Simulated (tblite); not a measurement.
Geometry relaxation of C₄H₁₀B₂O₂Si (part 2 of 2)

The same run, continued: C₄H₁₀B₂O₂Si, SMILES COB(BC#C[SiH3])OC; GFN2-xTB geometry optimisation, gas phase (tblite 0.8.0). It belongs to a series of runs on one base structure; here: H on B replaced by B(OMe)2.

Geometry of the input (Å):
```
C  -2.0701  -2.1233  -0.0551
O  -0.9744  -1.4995  0.5272
B  -1.0538  -0.0365  0.3955
B  0.2176  0.8231  1.0016
C  1.6414  0.4748  0.5544
C  2.7663  0.2170  0.1723
Si 4.4777  -0.1401  -0.3954
O  -2.4335  0.4766  0.5854
C  -2.5638  1.8021  0.1675
H  -2.2105  -1.6840  -1.0453
H  -2.9937  -2.0075  0.5927
H  -1.8216  -3.2162  -0.1175
H  0.0563  1.2792  2.0996
H  5.0521  0.9946  -1.1240
H  4.3841  -1.2748  -1.3036
H  5.3246  -0.5522  0.7612
H  -2.7341  2.4620  1.0578
H  -1.6265  2.0783  -0.3303
H  -3.4479  1.9357  -0.4908
```

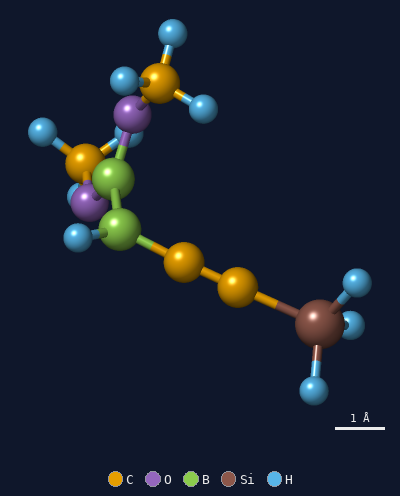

Fig. 1: The geometry at step 124 of the log (ball-and-stick view, seen at a tilt).

## Trajectory as extended XYZ, continued
```
19
Properties=species:S:1:pos:R:3:forces:R:3 step=77 energy=-706.77289
C    -2.2270   -2.2676    0.0201   -0.0040  -0.0120  -0.0210
O    -1.1949   -1.5417    0.6501    0.0220  -0.0200  -0.0170
B    -1.1188   -0.1882    0.6361    0.0100   0.0100   0.0420
B     0.2134    0.5534    1.3715   -0.0100   0.0520  -0.0100
C     1.5710    0.4578    0.7578    0.0110  -0.0630   0.0050
C     2.6804    0.3033    0.2775    0.0040  -0.0160  -0.0350
Si    4.3399   -0.0012   -0.4745   -0.0100   0.0200   0.0050
O    -2.1485    0.4804    0.0180   -0.0210   0.0070   0.0180
C    -2.2348    1.8801   -0.0242    0.0040  -0.0150  -0.0280
H    -2.3745   -1.9149   -1.0020   -0.0170  -0.0030  -0.0310
H    -3.1724   -2.1667    0.5586    0.0270   0.0540   0.0510
H    -1.9259   -3.3164    0.0121   -0.0070   0.0010  -0.0100
H     0.1179    1.1856    2.3567   -0.0060  -0.0040   0.0430
H     4.7570    1.2420   -1.1386   -0.0130  -0.0610   0.0160
H     4.2356   -1.1024   -1.4432    0.0160   0.0680   0.0440
H     5.2783   -0.3509    0.6001   -0.0310   0.0120  -0.0440
H    -2.3811    2.2975    0.9781    0.0180  -0.0380  -0.0310
H    -1.3306    2.3205   -0.4561   -0.0100   0.0110   0.0050
H    -3.0950    2.1386   -0.6448    0.0170  -0.0020  -0.0030
19
Properties=species:S:1:pos:R:3:forces:R:3 step=93 energy=-706.79211
C    -2.3827   -2.2679    0.0891   -0.0070  -0.0070  -0.0030
O    -1.3729   -1.6274    0.8371    0.0080  -0.0050   0.0140
B    -1.1508   -0.2913    0.7776   -0.0110   0.0050  -0.0080
B     0.1550    0.3370    1.6435    0.0190  -0.0040  -0.0130
C     1.4798    0.3581    0.9559    0.0690  -0.0030  -0.0310
C     2.5366    0.3239    0.3490   -0.0300  -0.0040   0.0180
Si    4.1438    0.2391   -0.5545   -0.0130   0.0030   0.0030
O    -1.9835    0.4378   -0.0390    0.0220  -0.0100   0.0120
C    -1.8358    1.8190   -0.2306   -0.0080   0.0030  -0.0010
H    -2.4078   -1.8866   -0.9331   -0.0250   0.0080  -0.0140
H    -3.3589   -2.1013    0.5508   -0.0090  -0.0030  -0.0090
H    -2.1580   -3.3358    0.0812   -0.0100   0.0090   0.0110
H     0.0924    0.7657    2.7337   -0.0120   0.0110   0.0060
H     4.3780    1.5527   -1.1622   -0.0040   0.0040  -0.0060
H     4.0711   -0.7994   -1.5883   -0.0100   0.0180   0.0140
H     5.2005   -0.0771    0.4093    0.0220  -0.0040   0.0090
H    -1.9799    2.3669    0.7059    0.0010  -0.0150   0.0020
H    -0.8430    2.0603   -0.6231    0.0020  -0.0040   0.0020
H    -2.5936    2.1356   -0.9491   -0.0040  -0.0020  -0.0070
19
Properties=species:S:1:pos:R:3:forces:R:3 step=108 energy=-706.79503
C    -2.4784   -2.2526    0.1214   -0.0010  -0.0020   0.0020
O    -1.4665   -1.6579    0.9046    0.0240   0.0000  -0.0090
B    -1.1493   -0.3424    0.8130   -0.0100   0.0130   0.0080
B     0.1520    0.2396    1.7195   -0.0010   0.0040   0.0150
C     1.4772    0.3102    1.0357   -0.0040  -0.0120  -0.0090
C     2.5233    0.3324    0.4116   -0.0120   0.0110  -0.0030
Si    4.0830    0.3516   -0.5718    0.0340  -0.0140   0.0170
O    -1.8961    0.4050   -0.0661   -0.0070  -0.0020   0.0080
C    -1.6698    1.7672   -0.3065    0.0040   0.0000  -0.0180
H    -2.4631   -1.8619   -0.8978   -0.0120   0.0060   0.0030
H    -3.4591   -2.0522    0.5598   -0.0050  -0.0090  -0.0070
H    -2.2935   -3.3278    0.1099   -0.0190  -0.0020   0.0090
H     0.0770    0.6134    2.8299   -0.0020   0.0030  -0.0160
H     4.2135    1.6894   -1.1561    0.0100   0.0220   0.0030
H     3.9853   -0.6547   -1.6337    0.0120  -0.0080   0.0040
H     5.2109    0.0573    0.3187   -0.0140   0.0080  -0.0240
H    -1.8185    2.3622    0.6002    0.0000  -0.0200   0.0040
H    -0.6536    1.9420   -0.6728    0.0140  -0.0100   0.0140
H    -2.3843    2.0883   -1.0662   -0.0090   0.0110  -0.0010
19
Properties=species:S:1:pos:R:3:forces:R:3 step=124 energy=-706.79708
C    -2.5092   -2.2502    0.1290   -0.0110   0.0070  -0.0090
O    -1.4671   -1.6793    0.8905    0.0070   0.0090  -0.0010
B    -1.1448   -0.3646    0.8003   -0.0010   0.0090   0.0010
B     0.1614    0.2355    1.6907   -0.0180   0.0030  -0.0040
C     1.4912    0.3056    1.0161    0.0120  -0.0120  -0.0330
C     2.5432    0.3373    0.4017   -0.0100  -0.0050   0.0150
Si    4.1133    0.3643   -0.5664    0.0050  -0.0030   0.0240
O    -1.9052    0.3876   -0.0643    0.0020   0.0130   0.0100
C    -1.6742    1.7507   -0.2978    0.0010  -0.0050   0.0030
H    -2.5093   -1.8550   -0.8878    0.0110  -0.0010  -0.0310
H    -3.4762   -2.0243    0.5846   -0.0050  -0.0270   0.0240
H    -2.3517   -3.3296    0.1092   -0.0120   0.0090   0.0220
H     0.0751    0.6526    2.7846   -0.0050  -0.0080   0.0020
H     4.2406    1.7088   -1.1359    0.0080   0.0110  -0.0200
H     4.0252   -0.6467   -1.6243    0.0130   0.0060  -0.0140
H     5.2430    0.0750    0.3217   -0.0120   0.0000   0.0060
H    -1.8318    2.3385    0.6119    0.0060  -0.0030   0.0040
H    -0.6521    1.9224   -0.6495   -0.0050   0.0110   0.0010
H    -2.3811    2.0809   -1.0614    0.0130  -0.0140   0.0010
19
Properties=species:S:1:pos:R:3:forces:R:3 step=139 energy=-706.80019
C    -2.6022   -2.2474    0.1646    0.0060   0.0090   0.0080
O    -1.5273   -1.7048    0.9017    0.0090  -0.0050  -0.0030
B    -1.1552   -0.4061    0.7901    0.0240   0.0050   0.0110
B     0.1686    0.1793    1.6621    0.0130  -0.0080   0.0050
C     1.4946    0.2674    0.9794   -0.0140   0.0010  -0.0060
C     2.5478    0.3371    0.3706    0.0050  -0.0030  -0.0240
Si    4.1343    0.4366   -0.5676   -0.0060   0.0000  -0.0030
O    -1.8903    0.3663   -0.0773   -0.0200   0.0310  -0.0090
C    -1.6071    1.7193   -0.3109    0.0000   0.0070   0.0050
H    -2.6070   -1.8655   -0.8583    0.0040  -0.0130   0.0090
H    -3.5514   -1.9844    0.6383   -0.0020  -0.0170  -0.0010
H    -2.4806   -3.3315    0.1605   -0.0200   0.0030  -0.0040
H     0.0903    0.5982    2.7566    0.0000  -0.0130  -0.0050
H     4.2335    1.7916   -1.1213    0.0020  -0.0030   0.0230
H     4.1267   -0.5470   -1.6550   -0.0170  -0.0090   0.0050
H     5.2374    0.1591    0.3551    0.0200   0.0150   0.0060
H    -1.7839    2.3172    0.5889   -0.0050  -0.0010  -0.0060
H    -0.5664    1.8596   -0.6193   -0.0060   0.0010  -0.0060
H    -2.2715    2.0641   -1.1048    0.0040  -0.0010  -0.0070
19
Properties=species:S:1:pos:R:3:forces:R:3 step=155 energy=-706.80201
C    -2.6925   -2.2311    0.2066   -0.0020  -0.0020   0.0010
O    -1.5984   -1.7170    0.9348    0.0000   0.0030  -0.0010
B    -1.1668   -0.4391    0.7978    0.0110  -0.0030   0.0010
B     0.1776    0.0930    1.6698    0.0090  -0.0050   0.0030
C     1.4906    0.2196    0.9692   -0.0100   0.0060   0.0190
C     2.5353    0.3354    0.3533    0.0260   0.0010  -0.0080
Si    4.1201    0.5262   -0.5727   -0.0080  -0.0020   0.0040
O    -1.8596    0.3513   -0.0882   -0.0150   0.0170  -0.0110
C    -1.5032    1.6807   -0.3562    0.0020   0.0010  -0.0050
H    -2.6866   -1.8637   -0.8211    0.0010   0.0030  -0.0020
H    -3.6319   -1.9326    0.6786   -0.0010   0.0010   0.0040
H    -2.6096   -3.3186    0.2149   -0.0080  -0.0110   0.0000
H     0.1236    0.4470    2.7878    0.0020  -0.0060   0.0050
H     4.1586    1.9013   -1.0812    0.0010   0.0010  -0.0060
H     4.1436   -0.4346   -1.6796    0.0040   0.0020  -0.0030
H     5.2406    0.2843    0.3401    0.0030  -0.0030   0.0030
H    -1.6949    2.3190    0.5123   -0.0070  -0.0010  -0.0050
H    -0.4440    1.7635   -0.6191   -0.0060   0.0000   0.0030
H    -2.1123    2.0247   -1.1938   -0.0040  -0.0030   0.0000
19
Properties=species:S:1:pos:R:3:forces:R:3 step=170 energy=-706.80347
C    -2.7122   -2.2225    0.2226    0.0020   0.0000  -0.0010
O    -1.5876   -1.7182    0.9104    0.0000   0.0020   0.0020
B    -1.1608   -0.4378    0.7709   -0.0020  -0.0070  -0.0030
B     0.2037    0.0722    1.6280   -0.0080  -0.0040   0.0000
C     1.5177    0.2154    0.9326    0.0060   0.0020   0.0020
C     2.5719    0.3373    0.3338   -0.0080  -0.0030   0.0030
Si    4.1749    0.5265   -0.5603    0.0050   0.0010   0.0000
O    -1.8883    0.3565   -0.0828    0.0030  -0.0030   0.0030
C    -1.5586    1.6913   -0.3550   -0.0050   0.0010   0.0000
H    -2.7313   -1.8673   -0.8094    0.0000   0.0010   0.0000
H    -3.6317   -1.9017    0.7190    0.0040  -0.0020  -0.0020
H    -2.6481   -3.3115    0.2414   -0.0020   0.0030   0.0030
H     0.1590    0.3780    2.7610    0.0040   0.0030  -0.0020
H     4.2281    1.8996   -1.0728   -0.0020   0.0000   0.0000
H     4.2225   -0.4361   -1.6649    0.0010   0.0000  -0.0010
H     5.2749    0.2846    0.3778    0.0000  -0.0010  -0.0020
H    -1.7907    2.3309    0.5024   -0.0020   0.0030   0.0020
H    -0.4958    1.8005   -0.5920   -0.0050   0.0010   0.0010
H    -2.1574    2.0116   -1.2095    0.0090   0.0020  -0.0030
```

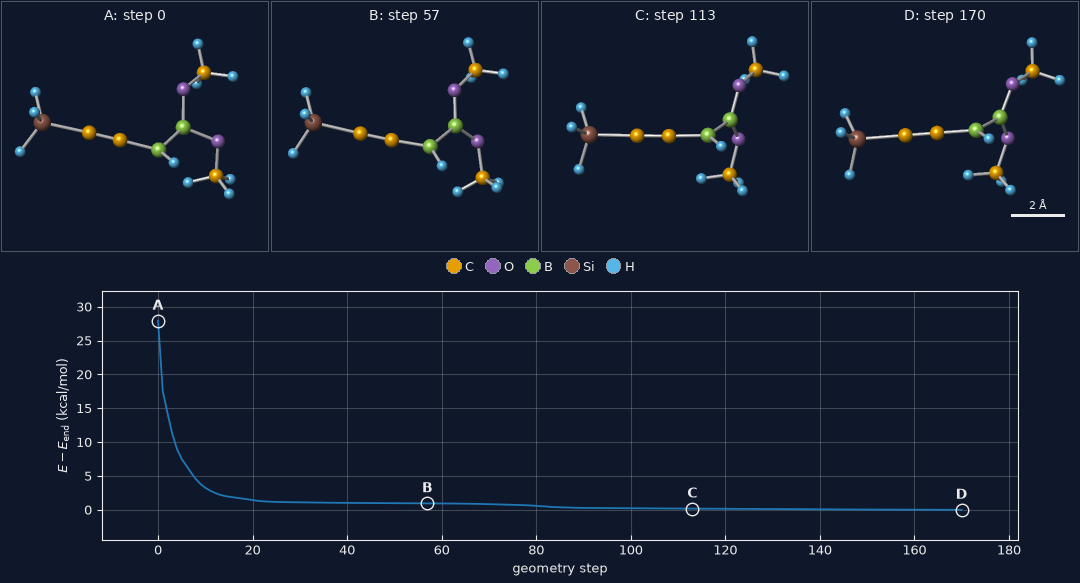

Fig. 2: Frames of the relaxation (ball-and-stick view, seen at a tilt) above the curves, on which the letters mark them (steps are counted from 0).

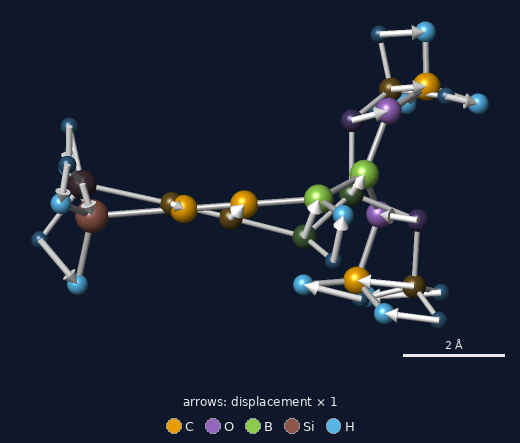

Fig. 3: Start (faint) and end (solid) with the displacements as white arrows, at true length (ball-and-stick view, seen at a tilt). The two geometries are laid on each other by the best rigid fit. The atom that moves furthest after the best rigid fit is H19 (1.49 Å). Largest moves by element: H 1.49 Å, C 1.14 Å, B 0.99 Å, O 0.87 Å, Si 0.72 Å. Among the contacts that change: O2–B3 1.471 → 1.357 Å, B3–O8 1.484 → 1.374 Å, C1–H11 1.134 → 1.093 Å, B3–B4 1.650 → 1.690 Å. Among the angles that change: B3–O8–C9 112.1° → 123.1°, B3–B4–H13 115.5° → 122.5°, B4–B3–O8 119.3° → 124.6°. The energy falls by 27.9 kcal/mol in 170 geometry steps. The largest force component goes from 3.2 to 0.009 eV/Å. (Atoms are counted from 1 in the order of the input.)

## Key numbers

```tsv
quantity	value
outcome	converged
total energy	−706.8035 eV
wall time	1.1 s
peak memory	0.18 GiB
```

Hardware: one thread of Arm Neoverse V2. The host was shared with other jobs.
